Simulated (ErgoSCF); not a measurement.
**SbHF2 (SMILES [F][SbH][F]): a first try and a second**

Aim: a single-point energy of SbHF2 at B3LYP5/STO-3G.

Program for the calculation: ErgoSCF 3.8.

2 further runs of the same task are left out: 2 that didn't finish.

### 1 Starting point

SbHF2: 4 atoms, total charge 0, spin state singlet. SMILES: `[F][SbH][F]`. The shape comes from GFN2-xTB, which is rough for such elements, and wasn't checked as a minimum.

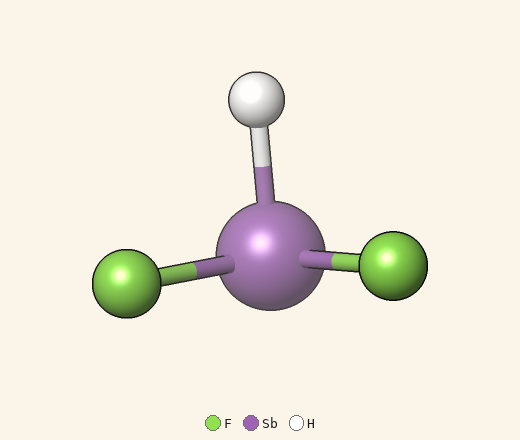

The structure, seen from a chosen angle (fluorine green, antimony purple, hydrogen white).

### 2 Try one

The input, input.ego:

```
set_nthreads(1)
molecule_inline
F  2.14296832 -1.24980817 1.77942281
Sb -1.25644111 -0.94263319 0.24547542
F  -1.11456047 2.78647676 0.53243034
H  0.22803325 -0.59405430 -2.55734747
EOF
scf.use_diagonalization = 1
XC.type = "GC2"
basis = "STO-3G"
scf.convergence_threshold = 1e-06
tmpdir = "."
scf.max_number_of_iterations = 3
scf.output_mulliken_pop = 1
spin_polarization = 0
use_6_d_functions = 1
run "B3LYP"
```

The basis set STO-3G is read from a file made from the Basis Set Exchange's data (not shown).

Launch:

```sh
ergo < input.ego
```

The program printed:

```text
INMA ERGO version 3.8
INMA F (charge=9.0) 2.142968 -1.249808 1.779423
INMA Sb (charge=51.0) -1.256441 -0.942633 0.245475
INMA F (charge=9.0) -1.114560 2.786477 0.532430
INMA H (charge=1.0) 0.228033 -0.594054 -2.557347
INMA  use_diagonalization := 1
INMA  type := GC2
INMA  basis := STO-3G
INMA Basis really set to STO-3G
INMA  convergence_threshold := 1e-06
INMA  max_number_of_iterations := 3
INMA  output_mulliken_pop := 1
INMA  spin_polarization := 0
INMA  use_6_d_functions := 1
INMA running B3LYP
INDF      This is a DFT calculation of type: B3LYP
INDF Weighted mixed functional:
INDF               HF exchange:    0.20000
INDF                       VWN:    0.19000
INDF                       LYP:    0.81000
INDF                     Becke:    0.72000
INDF                    Slater:    0.80000
INMA Running B3LYP
INSC SCF_general constructor, number of basis functions: 40
INSC Min internuclear distance:      3.19077 a.u.  =      1.68848 Angstrom
INSC Max internuclear distance:      5.33461 a.u.  =      2.82295 Angstrom
INSC Euclidean norm of overlap matrix =          3.69499271827  (acc 1.49e-08)
INSC Euclidean norm of invCholFactor after truncation =         74.66194402952
INSC Beginning of SCF cycle 1
INDF Grid for charge 9: 42 radial points, 8100 total, r=21.435897
INDF Grid for charge 51: 57 radial points, 22206 total, r=23.592827
INDF Grid for charge 1: 37 radial points, 3746 total, r=20.545239
INDF Generating GC2 grid Radint = 5e-09 AngInt: [ 6 29 ]
INDF Grid pruned from 42152 to 39629 grid points.
INDF Electrons:  70.0000085   1e-07: xc energy -135.560027 (serial)
INSC nuclearEnergy, energy_2el, energy = 280.226762, 2520.469714, -6756.991707
INSC Energy   1 =      -6756.99170740212
INSC maxabs FDS-SDF is      639
INDE E_HOMO =         -0.25014996789
INDE E_LUMO =         -0.12600343988
INSC Beginning of SCF cycle 2
INDF Electrons:  70.0000108   2e-07: xc energy -150.691261 (serial)
INSC nuclearEnergy, energy_2el, energy = 280.226762, 2742.883868, -6453.514280
INSC Energy   2 =      -6453.51428018989
INSC maxabs FDS-SDF is     0.34
INSC using DIIS to get combined Fock matrix, number of iters used for DIIS:  2
INDE E_HOMO =          0.04142863684
INDE E_LUMO =          0.13239887724
INSC Beginning of SCF cycle 3
INDF Electrons:  70.0000100   1e-07: xc energy -149.767641 (serial)
INSC nuclearEnergy, energy_2el, energy = 280.226762, 2738.059142, -6453.213048
INSC Energy   3 =      -6453.21304814493  ( diff      0.301232044965218 )
INSC maxabs FDS-SDF is    0.473
TISC Main SCF loop took      2.44 usr cpu s       0.02 sys cpu s       2.48 wall s
INSC SCF: dipole_moment_x [atomic units] =       1.62259034
INSC SCF: dipole_moment_y [atomic units] =       2.21246507
INSC SCF: dipole_moment_z [atomic units] =       3.09993149
INSC Sum of Mulliken charges (electrons):      70.0000000
INSC Mulliken charge of atom 0 =       0.5783609
INSC Mulliken charge of atom 1 =      -0.4238227
INSC Mulliken charge of atom 2 =       0.5653015
INSC Mulliken charge of atom 3 =      -0.7198398
INSC Sum of Mulliken atomic charges:      -0.0000000
```

Standard output:

```text
Inline main molecule with 4 atoms.
```

Wall time 3.6 s (1 thread of Intel Xeon at 2.50GHz (Skylake/Cascade Lake), shared host).

### 3 Reading the log

The iterations ended before the threshold was met.

The cause is that the iteration cap is too low for convergence. To mend it: raise the iteration cap from 3.

### 4 Second attempt

The input, job.ego:

```
set_nthreads("env")
tmpdir = "."
scf.output_mulliken_pop = 1
scf.max_number_of_iterations = 100
XC.type = "GC2"
spin_polarization = 0
use_6_d_functions = 1
scf.use_diagonalization = 1
basis = "STO-3G"
scf.convergence_threshold = 1e-06
molecule_inline
F  2.14296832 -1.24980817 1.77942281
Sb -1.25644111 -0.94263319 0.24547542
F  -1.11456047 2.78647676 0.53243034
H  0.22803325 -0.59405430 -2.55734747
EOF
run "B3LYP"
```

The basis set STO-3G is read from a file made from the Basis Set Exchange's data (not shown).

Launch:

```sh
ergo job.ego
```

The program printed:

```text
[...]
INMA  use_6_d_functions := 1
[...]
INSC Energy   1 =      -6756.99170740212
[...]
INDE E_LUMO =          0.10651319990
[...]
INSC Energy  15 =      -6453.91878477924  ( diff     -0.000000000028194 )
[...]
RESC CONVERGED after  15 iterations.
RESC FINAL ENERGY:      -6453.91878477924
[...]
INSC SCF: dipole_moment_x [atomic units] =      -0.19748656
INSC SCF: dipole_moment_y [atomic units] =      -0.20965253
INSC SCF: dipole_moment_z [atomic units] =      -0.15530982
[...]
```

Wall time 17 s (1 thread of Intel Xeon at 2.50GHz (Skylake/Cascade Lake), shared host).

### 5 Summary of results

At B3LYP5/STO-3G:

| quantity | value |
| --- | --- |
| total energy | -6453.91878 Eh |
| dipole moment | 0.83 D |

What this shows: Relativity is left out although the molecule holds a heavy atom.
